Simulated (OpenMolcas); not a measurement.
**Multiconfigurational calculation, with input and output: Cu²⁺ complex**

Cu²⁺ with 6 ligands (H2O; octahedron, 2.09 Å), with no charges around it. Computed at this level: state-averaged SS-CASPT2, IPEA shift 0.25, imaginary shift 0.1 hartree, closed shells 3s 3p of the metal and the valence shells of the ligands correlated, active space 9 electrons in the shell 3d, basis ANO-RCC-VTZP on the metal and ANO-RCC-VDZP on the ligands, DKH2 scalar Hamiltonian, spin-orbit coupling by RASSI with atomic mean-field integrals (OpenMolcas).

## The input
```
&GATEWAY
Coord
19

Cu 0.0 0.0 0.0
O 2.090000 0.000000 0.000000
H 2.666978 0.779741 0.000000
H 2.666978 -0.779741 0.000000
O 0.000000 2.090000 0.000000
H 0.000000 2.666978 0.779741
H 0.000000 2.666978 -0.779741
O -2.090000 0.000000 0.000000
H -2.666978 0.779741 0.000000
H -2.666978 -0.779741 0.000000
O 0.000000 -2.090000 0.000000
H 0.000000 -2.666978 0.779741
H 0.000000 -2.666978 -0.779741
O 0.000000 0.000000 2.090000
H 0.779741 0.000000 2.666978
H -0.779741 0.000000 2.666978
O 0.000000 0.000000 -2.090000
H 0.779741 0.000000 -2.666978
H -0.779741 0.000000 -2.666978
Basis=Cu.ANO-RCC-VTZP,H.ANO-RCC-VDZP,O.ANO-RCC-VDZP
Group=XYZ
NoMove
AngMom=0.0 0.0 0.0
AMFI
RICD
&SEWARD
&RASSCF
FileOrb=start.orb
Symmetry=1
Spin=2
nActEl=9 0 0
Inactive=18 21
Ras2=5 0
CIRoot=5 5 1
SDav=5
CIMx=300
Iter=150 100
PrWF=0.3
OrbListing=Nothing
MaxOrb=1
LevShft=1.0
>>> COPY $Project.JobIph JOB001
&RASSI
NrOfJobIphs=1 5
1 2 3 4 5
IphNames
JOB001
EJob
SpinOrbit
DIPRint=1.0
SOCoupling=1000.0
Subsets=2
Property=9
'ANGMOM' 1 'ANGMOM' 2 'ANGMOM' 3 'MLTPL  1' 1 'MLTPL  1' 2 'MLTPL  1' 3
'AMFI' 1 'AMFI' 2 'AMFI' 3
SOProperty=3
'ANGMOM' 1 'ANGMOM' 2 'ANGMOM' 3
>>> COPY JOB001 $Project.JobIph
&CASPT2
Multistate=5 1 2 3 4 5
NoMult
Frozen=5 6
IPEA=0.25
Imaginary=0.1
MaxIter=60
WThr=0.0 0.3 0.05
PrWF=0.5
NoMix
```

The file start.orb holds starting orbitals from an earlier step. A driver script formed the levels outside the program, from RASSI's spin-orbit matrix and the CASPT2 energies (for multi-state variants, the effective Hamiltonian), averaged over the components of each term or state. The log and the time are those of the CASPT2 step.

Hardware: 1 thread of Intel Xeon (Granite Rapids), 12 GiB of memory available, shared host.

Run as:
```bash
OMP_NUM_THREADS=1 MOLCAS_MEM=2457 MOLCAS_PROJECT=a pymolcas a.inp > a.log  # once for each step of the input, in one work folder
```

## The program's output (extracts)
```
--- CASPT2 ---
Orbital specifications:
      -----------------------

      Symmetry species                           1   2
                                                ag  au
      Frozen orbitals                            5   6
      Inactive orbitals                         13  15
      Active orbitals                            5   0
      Secondary orbitals                        79  80
      Deleted orbitals                           0   0
      Number of basis functions                102 101
Type of calculation                        SS-CASPT2
      Fock operator                              state-specific
      IPEA shift                                 0.25
      Real shift                                 0.00
      Imaginary shift                            0.10
      The input orbitals will be transformed to quasi-canonical
Reference energy:       -2109.3932799194
      E2 (Non-variational):      -2.0684509571
      Shift correction:          -0.0012232671
      E2 (Variational):          -2.0696742242
      Total energy:           -2111.4629541436
      Residual norm:              0.0000000970
      Reference weight:           0.69799
      Contributions to the CASPT2 correlation energy
      Active & Virtual Only:         -0.3541283740
      One Inactive Excited:          -0.3433373545
      Two Inactive Excited:          -1.3709852287
Reference energy:       -2109.3932799194
      E2 (Non-variational):      -2.0684472536
      Shift correction:          -0.0012232578
      E2 (Variational):          -2.0696705113
      Total energy:           -2111.4629504307
      Residual norm:              0.0000000971
      Reference weight:           0.69799
      Contributions to the CASPT2 correlation energy
      Active & Virtual Only:         -0.3541244014
      One Inactive Excited:          -0.3433379386
      Two Inactive Excited:          -1.3709849135
::    CASPT2 Root  1     Total energy:  -2111.46295414
::    CASPT2 Root  2     Total energy:  -2111.46295043
::    CASPT2 Root  3     Total energy:  -2111.43150044
::    CASPT2 Root  4     Total energy:  -2111.43150044
::    CASPT2 Root  5     Total energy:  -2111.43150043
```

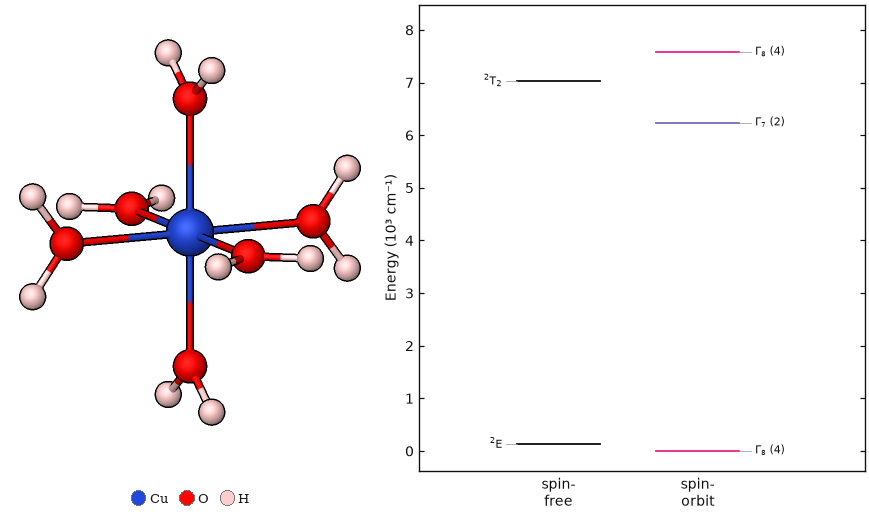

Fig. 1: Cu²⁺ (3d⁹) with 6 ligands, H₂O, at 2.09 Å (arrangement: octahedron, Th), and its levels. Labels give the representation in O, Td, D4 or D3 as the site allows (double group for half-integer spin) where it could be assigned and, in brackets, the degeneracy; spin-free states, where drawn, share the zero of the spin-orbit levels. The ground level is Γ₈, 4-fold degenerate, 100 % from states of spin multiplicity 2. The next level lies at 6,230 cm⁻¹ (Γ₇). The lowest spin-free state is ²E, from the free-ion D term; of the same spin there follows at 6,900 cm⁻¹ (²T₂) above it. A ligand-field fit to the spin-free states gives |10Dq| = 6,900 cm⁻¹.

## Summary

- outcome: converged
- energy of the lowest spin-free term: −2111.46295 hartree
- energy of the lowest spin-orbit level: −2111.46356 hartree
- CASPT2 correlation energy: −2.0697 hartree
- largest spread among components of a term: 0.8 cm⁻¹
- lowest reference weight: 0.698
- wall time: 36 s
- peak memory: 0.2 GiB

## Notes

Caveats: orbital doublet at a regular site, Jahn-Teller distortion not allowed for; with a single d shell and no ligand orbitals active, the ligand field and the g values of a late 3d ion can be well off; distances are set from ionic radii, not optimised.
